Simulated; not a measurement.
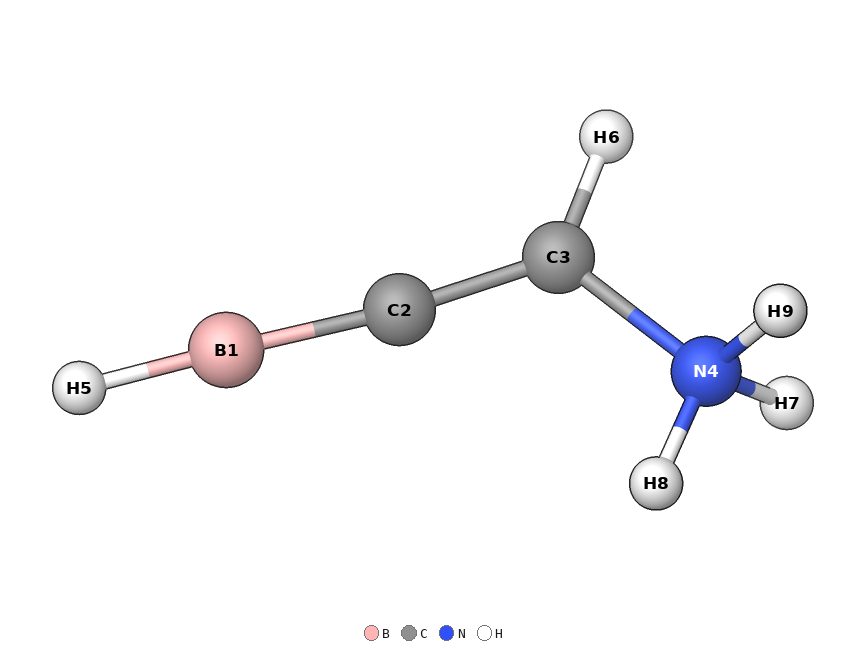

The atoms are numbered. State: charge +1, singlet. The computed structure is the end point of a PBE0-D4/def2-TZVP optimisation. No frequency run is at hand to confirm it as a minimum.

Which atoms are bonded, and how long are the bonds?

```json
{"bond": "B1–C2", "length (Å)": "1.371"}
{"bond": "B1–H5", "length (Å)": "1.170"}
{"bond": "C2–C3", "length (Å)": "1.295"}
{"bond": "C3–N4", "length (Å)": "1.503"}
{"bond": "C3–H6", "length (Å)": "1.087"}
{"bond": "N4–H7", "length (Å)": "1.025"}
{"bond": "N4–H8", "length (Å)": "1.024"}
{"bond": "N4–H9", "length (Å)": "1.025"}
```

Time and hardware: the PBE0-D4/def2-TZVP run behind this (9 atoms in its input) took 16 s of wall time on 2 threads of Arm Neoverse V2. The host was shared with other jobs. The program was a development build.
